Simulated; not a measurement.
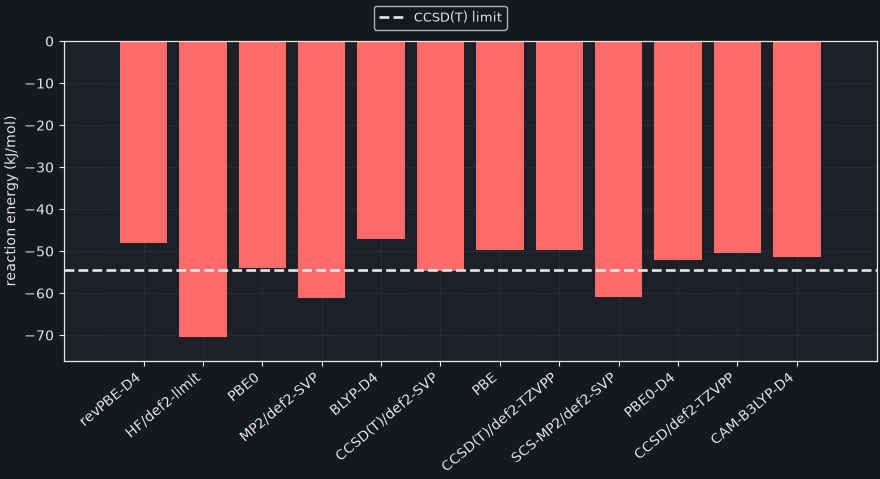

Electronic reaction energy of Ge₂H₄Cl₂ ([Cl][GeH2][GeH2][Cl]) + HI (I) → GeH₂ICl ([Cl][GeH2][I]) + GeH₃Cl ([Cl][GeH3]) (SMILES in brackets) at several levels (functionals in def2-TZVPP unless a basis is named), isolated molecules at PBE0-D4 triple-zeta geometries, minima by their frequencies, no zero-point or thermal terms. The line is frozen-core CCSD(T) at the basis limit (MP2 extrapolated from triple and quadruple zeta, plus CCSD(T) less MP2 in a smaller set). No dispersion term is added to PBE0 and PBE. The distance of MP2/def2-SVP, CCSD(T)/def2-SVP, CCSD(T)/def2-TZVPP, SCS-MP2/def2-SVP and CCSD/def2-TZVPP to the limit includes basis error. Core potentials past Kr. The limit lies 4.7 kJ/mol from CCSD(T)/def2-TZVPP, so the line itself is uncertain by a part of that.

Question: Which level comes closest to the line (CCSD(T) limit), and which misses most?

Answer: Closest CCSD(T)/def2-SVP (−54.8 kJ/mol), against −54.4 kJ/mol; farthest HF/def2-limit (−70.5 kJ/mol).

Question: Give the values.

Answer:
```
             level  kJ/mol  less CCSD(T) limit
         revPBE-D4   −48.0                 6.5
     HF/def2-limit   −70.5               −16.1
              PBE0   −54.0                 0.5
      MP2/def2-SVP   −61.2                −6.7
           BLYP-D4   −47.1                 7.4
  CCSD(T)/def2-SVP   −54.8                −0.3
               PBE   −49.6                 4.8
CCSD(T)/def2-TZVPP   −49.8                 4.7
  SCS-MP2/def2-SVP   −61.0                −6.5
           PBE0-D4   −52.0                 2.4
   CCSD/def2-TZVPP   −50.4                 4.1
      CAM-B3LYP-D4   −51.5                 3.0
     CCSD(T) limit   −54.4                 0.0
```

Note: no scalar relativity up to krypton; outer-core shells are correlated without core-valence functions, which makes the correlated values less sure; spin-orbit coupling is left out, and with I it can shift these values; one conformer of each flexible molecule.
